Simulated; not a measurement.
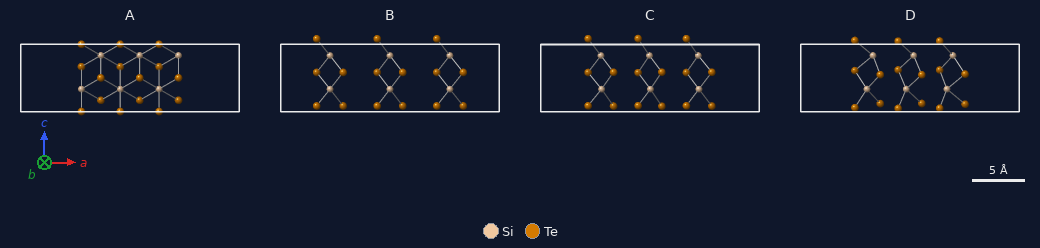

4 geometries from one relaxation of a wire of composition SiTe2, in shuffled order. The picture is a ball-and-stick view of the cell of the calculation, with the vacuum cut short, seen along the b axis.

Case: armchair ribbon, 6 formula units a period.

These are results of an electronic-structure code, DFT PBE, scalar-relativistic, plane waves, PAW, not measurements. Set-up: plane-wave cutoff 420 eV; k-point mesh 1 × 1 × 8; occupations gaussian; smearing width 0.05 eV; no spin polarisation; cell relaxed at fixed a, b, alpha, beta, gamma; force threshold 0.02 eV/Å; at most 45 steps.

Order the frames from highest to lowest energy.

Answer. A, D, C, B. They are steps 0, 7, 13, 20, at +3.932 eV per cell of the calculation, +2.064 eV per cell of the calculation, +0.157 eV per cell of the calculation relative to the last. The energy falls by 3.932 eV per cell of the calculation in 19 accepted moves (20 points after the start). Largest force component: 1.5 eV/Å at the start, 0.013 eV/Å at the end. The SCF was repeated once at an unchanged geometry on a basis and grid sized afresh for the cell, which shifted the energy by 0.2 meV per cell of the calculation at most. The largest moves relative to the centre of the atoms, 3.01 Å, are those of Si atoms. Largest moves by element: Si 3.01 Å, Te 2.49 Å. Along the periodic axis the drawn cell goes c 6.577 → 6.562 Å (−0.2 %). Near-neighbour distances that change, for instance: Si–Te 2.728 → 5.113 Å, Si–Te 2.728 → 5.078 Å, Si–Te 2.728 → 2.533 Å. Bonds break, among them: Si–Te (2.73 → 5.08 Å), Si–Te (2.73 → 5.11 Å). Bond angles that change, for instance: Te–Si–Te 180.0° → 117.7°, Te–Si–Te 180.0° → 119.3°, Te–Si–Te 180.0° → 120.9°.

Run time: the PBE cell relaxation behind this (18 atoms in its input) took 9.2 min on 4 threads of Arm Neoverse V2, with a peak memory of 4.1 GiB. The command was `dft run input.yaml --threads 4 --pin off --max-ram 11264MiB --backend cpu --events-out ev --progress --plain --runs-dir out`. The host was shared, so the time is rough. The program was a development build.
